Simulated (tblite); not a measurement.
**GFN2-xTB run of C4H3F3 (SMILES CC#CC(F)(F)F)**

What is the energy difference between two shapes of C4H3F3 at GFN2-xTB? Input form: a Python script.

The calculation is run with tblite 0.8.0.

11 further runs of the same task are left out: 11 set aside as unsound or not needed.

## 1. The structure to begin with

The species is C4H3F3 (10 atoms), meant as a singlet with charge 0. SMILES: `CC#CC(F)(F)F`. The shape was relaxed beforehand at GFN2-xTB.

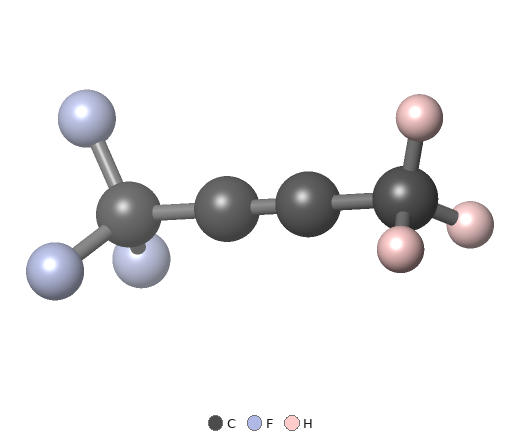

The structure, seen from a chosen angle (carbon dark grey, fluorine light blue, hydrogen pink).

## 2. Vibrational wavenumbers at GFN2-xTB

Contents of start.xyz:

```xyz
10
start geometry
C      0.620757    -1.559657     1.246992
C      0.198407    -0.489182     0.388206
C     -0.154830     0.405248    -0.329346
C     -0.579824     1.487409    -1.196716
F      0.460586     2.156591    -1.723799
F     -1.329845     2.395954    -0.548648
F     -1.317984     1.051241    -2.232483
H      0.335943    -2.515036     0.809190
H      0.147449    -1.455838     2.222053
H      1.702441    -1.527829     1.367451
```

Contents of run.py:

```python
import json
import numpy as np
from tblite.interface import Calculator
from tblite.interface import symbols_to_numbers
from ase.data import atomic_masses

symbols = list(map(str, np.loadtxt("start.xyz", skiprows=2, usecols=0, dtype=str, ndmin=1)))
numbers = np.array(symbols_to_numbers(symbols))
positions = np.loadtxt("start.xyz", skiprows=2, usecols=(1, 2, 3), ndmin=2) / 0.52917721

tb = Calculator("GFN2-xTB", numbers, positions, charge=0, uhf=0)
tb.set("verbosity", 0)
tb.set("accuracy", 0.01)
result = tb.singlepoint()
h = 0.005  # bohr
n = positions.size
H, D = np.zeros((n, n)), np.zeros((n, 3))
for a in range(n):
    g, d = [], []
    for sign in (1, -1):
        x = positions.ravel().copy()
        x[a] += sign * h
        tb.update(x.reshape(-1, 3))
        y = tb.singlepoint()
        g.append(y.get('gradient').ravel())
        d.append(y.get('dipole'))
    H[a], D[a] = (g[0] - g[1]) / (2 * h), (d[0] - d[1]) / (2 * h)
mass = np.repeat(atomic_masses[numbers], 3)
H = (H + H.T) / 2 / np.sqrt(np.outer(mass, mass))
# project out translations and rotations
com = positions - atomic_masses[numbers] @ positions / atomic_masses[numbers].sum()
T = [np.tile(v, len(numbers)) for v in np.eye(3)] + [np.cross(com, v).ravel() for v in np.eye(3)]
U, sv, _ = np.linalg.svd((np.array(T) * np.sqrt(mass)).T)
Q = U[:, (sv > 1e-3 * sv.max()).sum():]
w, V = np.linalg.eigh(Q.T @ H @ Q)
freq = np.sign(w) * np.sqrt(np.abs(w)) * 5140.487
inten = (((Q @ V).T / np.sqrt(mass)) @ D) ** 2
inten = inten.sum(axis=1) * 974.88
print(f"E = {result.get('energy'):.8f} Eh, max gradient {np.abs(result.get('gradient')).max():.2e} Eh/bohr")
print("mode   frequency/cm^-1   IR/(km/mol)")
for i, (v, s) in enumerate(zip(freq, inten), 1):
    print(f"{i:4d} {v:14.2f} {s:14.3f}")
zpe = freq[freq > 0].sum() / 2 / 219474.63
print(f"imaginary modes: {(freq < -10).sum()}, zero-point energy {zpe:.6f} Eh = {zpe * 27.211386:.4f} eV")
out = {k: np.asarray(result.get(k)).tolist() for k in ("energy", "gradient", "charges", "dipole", "orbital-energies", "orbital-occupations")}
out.update(symbols=symbols, positions=(positions * 0.529177210903).tolist(), frequencies=freq.tolist(), intensities=inten.tolist(), zpe=zpe)
json.dump(out, open("results.json", "w"))
```

Started as:

```bash
$ python run.py
```

Output:

```text
E = -24.23274771 Eh, max gradient 1.74e-05 Eh/bohr
mode   frequency/cm^-1   IR/(km/mol)
   1          -8.36          0.000
   2         105.39          0.004
   3         105.43          0.004
   4         282.25          0.363
   5         282.30          0.362
   6         402.69          2.264
   7         402.77          2.263
   8         430.76         24.571
   9         542.24         10.139
  10         542.27         10.140
  11         705.68         13.022
  12        1008.62        124.762
  13        1008.63        123.778
  14        1016.34        242.536
  15        1029.45        228.770
  16        1029.54        229.755
  17        1266.45        156.091
  18        1378.26          5.658
  19        1427.41         12.485
  20        1427.43         12.489
  21        2396.29        166.385
  22        3021.42          5.266
  23        3021.47          5.266
  24        3024.18          4.675
imaginary modes: 0, zero-point energy 0.058907 Eh = 1.6029 eV
```

Wall time 0.84 s (1 thread of Intel Xeon at 2.50GHz (Skylake/Cascade Lake), shared host).

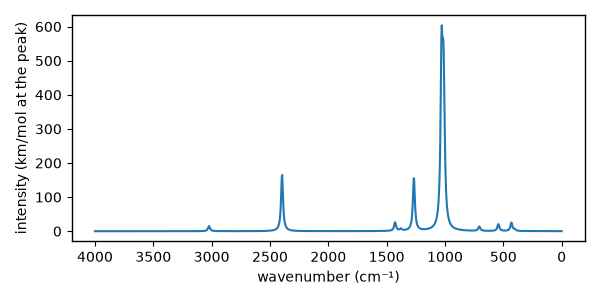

Harmonic infrared spectrum, unscaled, lines broadened by 10 cm⁻¹.

## 3. The distorted shape: energy and gradient at GFN2-xTB

Contents of xtb_job.py:

```python
# GFN2-xTB energy and gradient
import json
import numpy as np
from tblite.interface import Calculator

symbols = ["C", "C", "C", "C", "F", "F", "F", "H", "H", "H"]
numbers = np.array([6, 6, 6, 6, 9, 9, 9, 1, 1, 1])
positions = np.array([  # bohr
    [1.371777, -3.448614, 2.758766],
    [0.568265, -1.411867, 1.124720],
    [-0.300655, 0.782914, -0.636460],
    [-1.104923, 2.834022, -2.280144],
    [0.872109, 4.073305, -3.255809],
    [-2.512580, 4.526461, -1.034625],
    [-2.490281, 1.984401, -4.218058],
    [0.845299, -5.275412, 1.954687],
    [0.489842, -3.279106, 4.617500],
    [3.420807, -3.415166, 3.007076],
])

calc = Calculator("GFN2-xTB", numbers, positions, charge=0, uhf=0)
calc.set("verbosity", 0)
calc.set("accuracy", 0.1)
calc.add("spin-polarization", 1.0)
sp = calc.singlepoint()

print(f"E(total): {sp.get('energy') * 627.5095:.8f} kcal/mol")
eps = np.atleast_2d(sp.get("orbital-energies")) * 27.211386
occ = np.atleast_2d(sp.get("orbital-occupations"))
filled = occ.sum(axis=0) if eps.shape[0] == 1 else occ[0]
homo = np.nonzero(filled > 0.5)[0].max()
print(f"HOMO {eps[0, homo]:.4f} eV")
if homo + 1 < eps.shape[1]:
    print(f"LUMO {eps[0, homo + 1]:.4f} eV, gap {eps[0, homo + 1] - eps[0, homo]:.4f} eV")
mu = sp.get("dipole") * 2.541746
print(f"Dipole moment: {np.linalg.norm(mu):.4f} D, components " + " ".join(f"{c:.4f}" for c in mu))
q = sp.get("charges")
g = sp.get("gradient")
print("atom     charge      dE/dx        dE/dy        dE/dz   (Eh/bohr)")
for i, s in enumerate(symbols):
    print(f"{s:<2}{i + 1:<3} {q[i]:9.4f} {g[i, 0]:12.7f} {g[i, 1]:12.7f} {g[i, 2]:12.7f}")
print(f"gradient norm {np.linalg.norm(g):.6f} Eh/bohr")
out = {k: np.asarray(sp.get(k)).tolist() for k in ("energy", "gradient", "charges", "dipole", "orbital-energies", "orbital-occupations")}
out.update(symbols=symbols, positions=(positions * 0.529177210903).tolist())
json.dump(out, open("results.json", "w"))
```

Started as:

```bash
$ python xtb_job.py
```

Output:

```text
E(total): -15118.83719072 kcal/mol
HOMO -11.0919 eV
LUMO -7.9389 eV, gap 3.1530 eV
Dipole moment: 5.5575 D, components 1.6329 -4.1444 3.3232
atom     charge      dE/dx        dE/dy        dE/dz   (Eh/bohr)
C 1     -0.0822    0.0039201   -0.0098290    0.0078616
C 2     -0.0017    0.0783955   -0.1982875    0.1590862
C 3     -0.1056   -0.0809454    0.2047204   -0.1642497
C 4      0.5212   -0.0079410    0.0201816   -0.0162115
F 5     -0.2030   -0.0026972   -0.0046977    0.0037364
F 6     -0.2030    0.0035035   -0.0054557   -0.0003332
F 7     -0.2030    0.0034647   -0.0008467    0.0054324
H 8      0.0924    0.0009663   -0.0015728    0.0018801
H 9      0.0924    0.0010392   -0.0021112    0.0011880
H 10     0.0925    0.0002944   -0.0021013    0.0016098
gradient norm 0.383756 Eh/bohr
```

Run time: 0.25 s. Hardware: 1 thread of Intel Xeon at 2.50GHz (Skylake/Cascade Lake), shared host.

## 4. Summary of results

Level: GFN2-xTB.

| quantity | value |
| --- | --- |
| first shape: total energy | -24.23275 Eh |
| first shape: dipole moment | 4.87 D |
| first shape: HOMO energy | -12.44 eV |
| first shape: LUMO energy | -5.83 eV |
| first shape: HOMO–LUMO gap | 6.61 eV |
| first shape: largest force on an atom | 0.001 eV/Å |
| first shape: lowest harmonic wavenumber | 8i cm⁻¹ (imaginary) |
| first shape: highest harmonic wavenumber | 3024 cm⁻¹ |
| distorted shape: total energy | -24.09340 Eh |
| distorted shape: dipole moment | 5.56 D |
| distorted shape: HOMO energy | -11.09 eV |
| distorted shape: LUMO energy | -7.94 eV |
| distorted shape: HOMO–LUMO gap | 3.15 eV |
| distorted shape: largest force on an atom | 14.124 eV/Å |
| energy change with the atoms displaced | 3.792 eV |

What this shows: With the atoms displaced the energy rises by 3.79 eV (87 kcal/mol). 1 mode is imaginary (lowest 8i cm⁻¹); so small a value may be numerical noise or a very soft motion.
